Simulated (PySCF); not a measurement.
# What a change does: excited-state calculation on C$_{4}$H$_{8}$

System: C$_{4}$H$_{8}$, SMILES C=C(C)C.
Method of the first run: TDDFT HF/def2-SVPD, vertical, gas phase, core orbitals frozen in the response (PySCF 2.14.0).

The geometry comes from this level: PBE0-D3(BJ)/def2-SVP. Text and figures count atoms from 1; the logs count them from 0 in places.

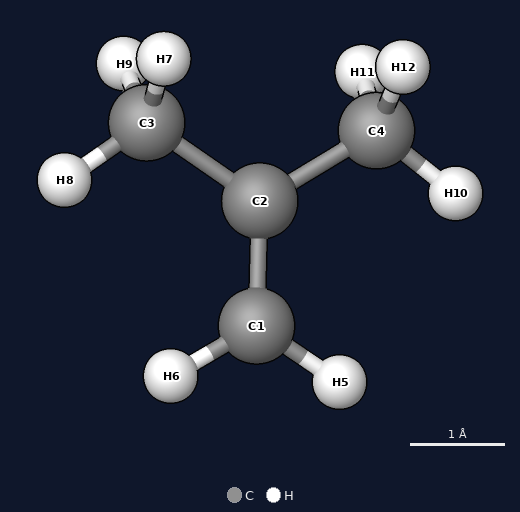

Fig. 1: The structure (ball-and-stick view, seen at a tilt; atoms are numbered from 1 in the order of the input).

## The input, the first run
```
{"job": {"kind": "uv", "xc": "HF", "basis": "def2-SVPD", "ip": true}, "charge": 0, "multiplicity": 1}
C      1.363741    -0.598211     0.439994
C      0.189270    -0.082379     0.060051
C     -1.117188    -0.712066     0.442926
C      0.093874     1.161054    -0.773388
H      2.310520    -0.130600     0.155189
H      1.418042    -1.505573     1.048171
H     -1.740054    -0.005466     1.017658
H     -0.976757    -1.618297     1.048457
H     -1.700454    -0.982608    -0.453805
H      1.083839     1.568665    -1.021150
H     -0.443617     0.961630    -1.716198
H     -0.480231     1.942992    -0.247534
```

The first line tells a small driver script what to run in PySCF; the rest is the geometry in Å.

Hardware: 1 CPU thread, shared host.

## Output (the first run)
```
final grid: 87808 points
cycle   1  E = -155.9597180750  dE =  5.167e-01  |g| = 3.410e-01  |ddm| = 4.064e+00
cycle   2  E = -156.0012812325  dE = -4.156e-02  |g| = 1.082e-01  |ddm| = 7.121e-01
cycle   3  E = -156.0047565157  dE = -3.475e-03  |g| = 5.493e-02  |ddm| = 3.247e-01
cycle   4  E = -156.0056220779  dE = -8.656e-04  |g| = 6.150e-03  |ddm| = 1.121e-01
cycle   5  E = -156.0056367440  dE = -1.467e-05  |g| = 1.644e-03  |ddm| = 2.148e-02
cycle   6  E = -156.0056382815  dE = -1.538e-06  |g| = 4.267e-04  |ddm| = 6.603e-03
cycle   7  E = -156.0056383998  dE = -1.183e-07  |g| = 9.516e-05  |ddm| = 1.986e-03
cycle   8  E = -156.0056384069  dE = -7.074e-09  |g| = 2.859e-05  |ddm| = 4.200e-04
cycle   9  E = -156.0056384075  dE = -5.516e-10  |g| = 1.117e-05  |ddm| = 1.276e-04
converged SCF energy = -156.0056384075

Static polarisability (au): isotropic 50.249, principal 39.595 48.862 62.289

Singlet excitations
state   eV       nm        f      main configurations
  1   7.3441    168.8   0.01729   H->L 0.82, H->L+2 0.08
  2   7.3787    168.0   0.51699   H->L+3 0.88
  3   8.5040    145.8   0.02322   H->L+2 0.80, H->L+4 0.12
  4   8.6865    142.7   0.00000   H->L+1 0.68, H->L+5 0.26
  5   9.2600    133.9   0.00000   H->L+5 0.48, H->L+1 0.24, H-1->L+3 0.13
  6   9.3514    132.6   0.07562   H->L+4 0.70, H->L+2 0.08
  7   9.5848    129.4   0.00000   H-1->L+3 0.67, H->L+5 0.12
  8   9.9117    125.1   0.01267   H->L+6 0.51, H->L+8 0.19, H-2->L+3 0.12
  9  10.0353    123.5   0.00244   H-2->L+3 0.52, H->L+6 0.10, H-6->L+3 0.10
 10  10.5074    118.0   0.02502   H->L+7 0.86

Triplet excitations (Tamm-Dancoff, eV): 3.7144 7.0563 8.3062 8.5859
Vertical ionisation energy (delta-SCF) = 7.9611 eV
```

The input of the second run differs as follows (lines with − go, lines with + come):
```diff
-"xc": "HF"
+"xc": "B3LYP"
```

What does this change do to the results?

The total energies belong to different methods, so their difference says nothing on which is more stable or more accurate. The HOMO goes from −9.45 to −6.84 eV. The LUMO goes from 2.63 to 0.22 eV. The lowest excitation goes from 7.34 to 6.34 eV. The strongest computed line goes from 7.38 to 7.10 eV (the strongest in each run, whichever transition that is). The method changes from HF to B3LYP. The SCF takes 12 iterations against 9.

## Output (the second run)
```
coarse grid: 9304 points
cycle   1  E = -157.0469611349  dE =  1.260e-01  |g| = 3.916e-01  |ddm| = 5.710e+00
cycle   2  E = -157.0338510026  dE =  1.311e-02  |g| = 4.500e-01  |ddm| = 1.239e+00
cycle   3  E = -157.0914063666  dE = -5.756e-02  |g| = 1.709e-02  |ddm| = 6.374e-01
cycle   4  E = -157.0914367767  dE = -3.041e-05  |g| = 1.422e-02  |ddm| = 5.937e-02
cycle   5  E = -157.0914877092  dE = -5.093e-05  |g| = 4.245e-03  |ddm| = 2.530e-02
cycle   6  E = -157.0914917456  dE = -4.036e-06  |g| = 1.606e-03  |ddm| = 9.419e-03
final grid: 87808 points
cycle   7  E = -157.1240603268  dE = -2.486e-05  |g| = 5.902e-03  |ddm| = 1.260e-01
cycle   8  E = -157.1240484422  dE =  1.188e-05  |g| = 8.884e-03  |ddm| = 2.208e-02
cycle   9  E = -157.1240695327  dE = -2.109e-05  |g| = 1.436e-03  |ddm| = 1.326e-02
cycle  10  E = -157.1240700744  dE = -5.417e-07  |g| = 6.991e-05  |ddm| = 1.866e-03
cycle  11  E = -157.1240700756  dE = -1.216e-09  |g| = 3.472e-05  |ddm| = 3.070e-04
cycle  12  E = -157.1240700759  dE = -3.045e-10  |g| = 9.813e-06  |ddm| = 9.165e-05
converged SCF energy = -157.1240700759

Static polarisability (au): isotropic 52.607, principal 41.068 52.848 63.904

Singlet excitations
state   eV       nm        f      main configurations
  1   6.3406    195.5   0.00061   H->L+1 0.99
  2   7.0983    174.7   0.41696   H->L 0.95
  3   7.4098    167.3   0.03619   H->L+3 0.97
  4   7.4129    167.3   0.00078   H->L+2 0.96
  5   8.0913    153.2   0.00000   H->L+5 0.56, H-1->L 0.42
  6   8.1940    151.3   0.01886   H->L+4 0.98
  7   8.2197    150.8   0.00000   H-1->L 0.57, H->L+5 0.42
  8   8.7451    141.8   0.00893   H->L+7 0.85, H-2->L 0.12
  9   8.7621    141.5   0.00021   H->L+6 0.97
 10   8.8222    140.5   0.00000   H-2->L 0.85, H->L+7 0.12

Triplet excitations (Tamm-Dancoff, eV): 4.3499 6.2389 7.3144 7.3750
Vertical ionisation energy (delta-SCF) = 9.2659 eV
```

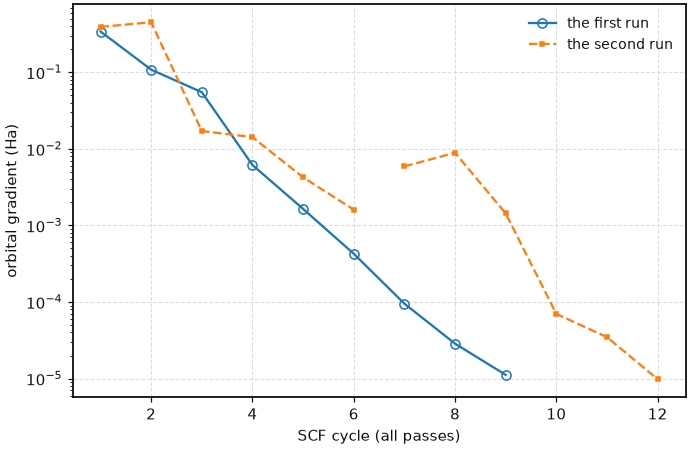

Fig. 2: Convergence of the two runs: orbital gradient against the SCF cycle. A break in a curve parts two SCF passes (coarse and final grid). The first run takes 9 cycles in all, and the second run takes 12.

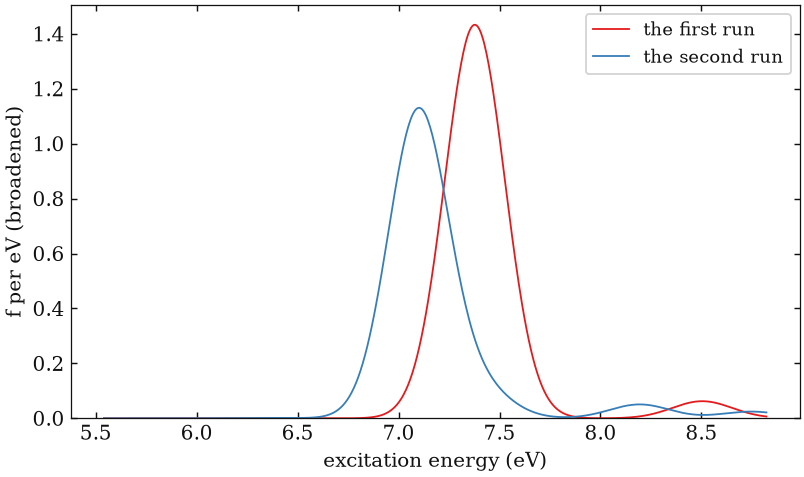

Fig. 3: Absorption of the two runs from their computed states, each broadened by a Gaussian of 0.35 eV full width; the range ends where the shorter list of states ends.

## The two runs side by side

| quantity | the first run | the second run |
| --- | --- | --- |
| outcome | converged | converged |
| total energy (hartree) | −156.005638 | −157.124070 |
| HOMO (eV) | −9.45 | −6.84 |
| LUMO (eV) | 2.63 | 0.22 |
| dipole moment (D) | 0.56 | 0.56 |
| lowest excitation (eV) | 7.34 | 6.34 |
| SCF iterations | 9 | 12 |
| strongest computed line (eV) | 7.38 | 7.10 |
| basis functions | 144 | 144 |
| wall time (shared host) | 3.1 s | 15 s |
